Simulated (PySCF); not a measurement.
**Frequency calculation, with input and output: AlHF$_{2}$**

- system: AlHF$_{2}$
- method: RKS PBE0-D4/def2-TZVP, density fitting (PySCF 2.14.0)

The geometry comes from this level: PBE0-D4/def2-TZVP.

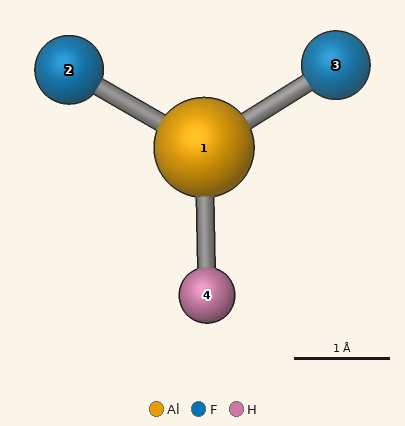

**Figure 1.** The input geometry (ball-and-stick view, seen on its broad side; atoms are numbered from 1 in the order of the input). Sticks mark near contacts. Bond lengths as drawn: Al–F 1.64 Å and Al–H 1.56 Å.

Summary:

| quantity | value |
| --- | --- |
| outcome | converged |
| total energy | −12045.2500 eV |
| hardware | 4 threads of Arm Neoverse V1, 23 GiB of memory available, shared host |
| wall time | 34 s (CPU time 1.9 min) |
| peak memory | 1.4 GiB |

The input:
```python
import json, numpy as np
from pyscf import gto, scf, dft, mp, cc
EV, BOHR = 27.211386245988, 0.529177210903
mol = gto.M(atom="""
Al -0.632399 -0.821930 0.128996
F -0.590131 -1.583402 -1.321559
F 0.464576 -1.267189 1.262039
H -1.683230 0.292201 0.422724
""", basis="def2-tzvp", charge=0, spin=0, max_memory=8670, verbose=0)
def mean_field(mol, dm=None):
    mf = dft.RKS(mol, xc="pbe0").density_fit()
    mf.conv_tol = 1e-9; mf.grids.level = 4
    mf.kernel(dm0=dm)
    if not mf.converged: mf = mf.newton().run(mf.mo_coeff, mf.mo_occ)
    assert mf.converged
    return mf
def d4(mol):
    from pyscf.dispersion.dftd4 import DFTD4Dispersion
    real = gto.M(atom=[(mol.atom_pure_symbol(i), mol.atom_coord(i)) for i in range(4)], unit='B', charge=mol.charge, spin=None, basis='def2-svp', verbose=0)
    r = DFTD4Dispersion(real, xc="pbe0", atm=True).get_dispersion(grad=True); return r["energy"], r["gradient"]
def energy_and_gradient(mol, dm=None):
    mf = mean_field(mol, dm); e, g = d4(mol)
    return mf, (mf.e_tot + e) * EV, (mf.nuc_grad_method().kernel()[:4] + g) * EV / BOHR
out = {}
from pyscf.hessian import thermo
mf = mean_field(mol); n = mol.natm; h = mf.Hessian().kernel(); x0 = mol.atom_coords()
for i in range(n):
    for a in range(3):
        g = []
        for s in (1, -1):
            x = x0.copy(); x[i, a] += s * 0.005; g.append(d4(mol.set_geom_(x, unit='B', inplace=False))[1])
        h[i, :, a, :] += (g[0] - g[1]) / 0.01
for i in range(n): h[i, i] -= h[i].sum(0)  # translational sum rule: the analytic Hessian lacks the grid's response
w = thermo.harmonic_analysis(mol, h, imaginary_freq=False)['freq_wavenumber']; r = w[w > 0] * 1.239842e-4; T = [298.15, 498.15, 698.15, 898.15]
print("Vibrations: " + " ".join(f"{a:.2f}" for a in w) + f" cm⁻¹, zero-point energy {r.sum() / 2:.6f} eV")
A = [r.sum() / 2 + 8.617333e-5 * t * np.log(1 - np.exp(-r / 8.617333e-5 / t)).sum() for t in T]
out.update(energy=(mf.e_tot + d4(mol)[0]) * EV, converged=True, hessian=(h.transpose(0, 2, 1, 3).reshape(3 * n, -1) * EV / BOHR**2).round(5).tolist(), temperatures=T, free_energy=A)
out['s2'] = mf.spin_square()[0]; out['nelec'] = mol.nelec
print(f"Total energy {out['energy']:.6f} eV, <S^2> {out['s2']:.4f}")
json.dump(out, open("out.json", "w"), default=float)
```

Launched with:
```bash
OMP_NUM_THREADS=4 python run.py
```

What the program printed:
```
Vibrations: 261.07 491.76 651.22 782.85 931.89 2030.55 cm⁻¹, zero-point energy 0.319218 eV
Total energy -12045.249972 eV, <S^2> 0.0000
```

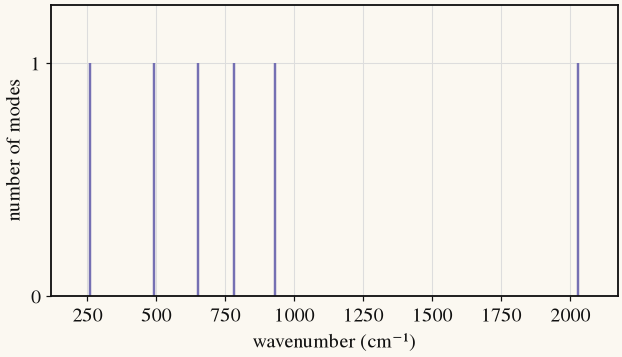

**Figure 2.** Harmonic vibrational wavenumbers from the force constants; neighbouring modes closer than 8 cm⁻¹ are counted in one stick. 6 modes from 261 to 2031 cm⁻¹, none imaginary.
